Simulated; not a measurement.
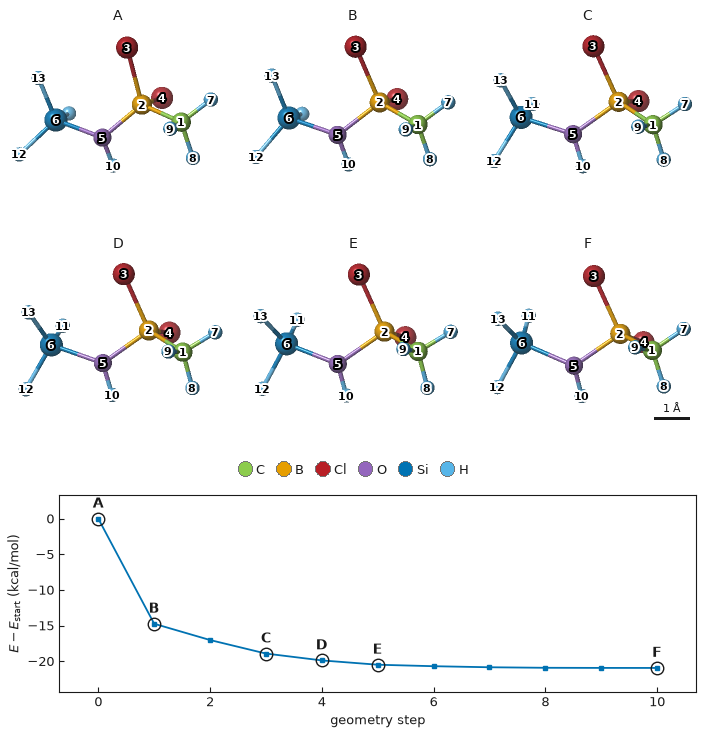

Frames of a relaxation of CH7BCl2OSi (coarse preliminary run), marked on the history of the run. The picture is a ball-and-stick view, seen from a free direction.

The start comes from a force field.

Method: RKS PBE-D4/def2-SVP.

The input:
```yaml
crystal:
  periodic: [false, false, false]
  atoms:
    - {symbol: C, position_ang: [-1.614300, 0.247000, 1.170000]}
    - {symbol: B, position_ang: [-0.467000, -0.398300, 0.339800]}
    - {symbol: Cl, position_ang: [0.399600, -1.521100, 1.519800]}
    - {symbol: Cl, position_ang: [-1.156400, -1.407500, -1.030400]}
    - {symbol: O, position_ang: [0.431100, 0.680900, -0.200300]}
    - {symbol: Si, position_ang: [1.779700, 0.070700, -1.068900]}
    - {symbol: H, position_ang: [-2.296500, -0.484600, 1.598200]}
    - {symbol: H, position_ang: [-2.224800, 0.952900, 0.475400]}
    - {symbol: H, position_ang: [-1.246200, 0.934300, 2.019500]}
    - {symbol: H, position_ang: [-0.099100, 1.178000, -0.839400]}
    - {symbol: H, position_ang: [1.322200, -0.761500, -2.184800]}
    - {symbol: H, position_ang: [2.588100, 1.184900, -1.580100]}
    - {symbol: H, position_ang: [2.604100, -0.710500, -0.204100]}
basis:
  gaussian: {orbitals: def2-SVP}
hamiltonian: {xc: pbe, dispersion: d4}
relax: {f_tol: 0.03, max_steps: 200}
```

Launched with:
```bash
dft run in.yaml --threads 4 --pin off --events-out ev --progress --plain --max-ram 11315MiB
```

### What happens along the run?

The largest move after the best rigid fit is that of H11, 0.84 Å. By element the largest moves are H 0.84 Å, Cl 0.61 Å, B 0.30 Å, O 0.22 Å, Si 0.21 Å, C 0.11 Å. Some distances before and after: Cl4–Si6 3.287 → 3.724 Å, Cl3–Si6 3.338 → 2.998 Å, B2–O5 1.504 → 1.642 Å, O5–Si6 1.716 → 1.780 Å. Bond angles that change, for instance: Cl3–B2–O5 112.7° → 99.9°, O5–Si6–H12 109.8° → 98.9°, C1–B2–Cl3 104.9° → 115.3°. Among other motions, groups turn about O5–Si6 by about 30°. After 10 geometry steps the energy has fallen by 20.9 kcal/mol. Largest force component: 3.2 eV/Å at the start, 0.02 eV/Å at the end. From step 0 to 1: Cl3 moves most (0.20 Å), energy −14.7 kcal/mol. From step 1 to 3: H atoms move most (0.32 Å), energy −4.18 kcal/mol. From step 3 to 4: H11 moves most (0.20 Å), energy −0.96 kcal/mol. From step 4 to 5: H11 moves most (0.19 Å), energy −0.60 kcal/mol. From step 5 to 10: H10 moves most (0.21 Å), energy −0.45 kcal/mol.

Cost: the run behind this (13 atoms in its input) took 25 s (wall time) on 4 threads of Arm Neoverse V1. The host was shared, so the time is rough. The program was a development build.
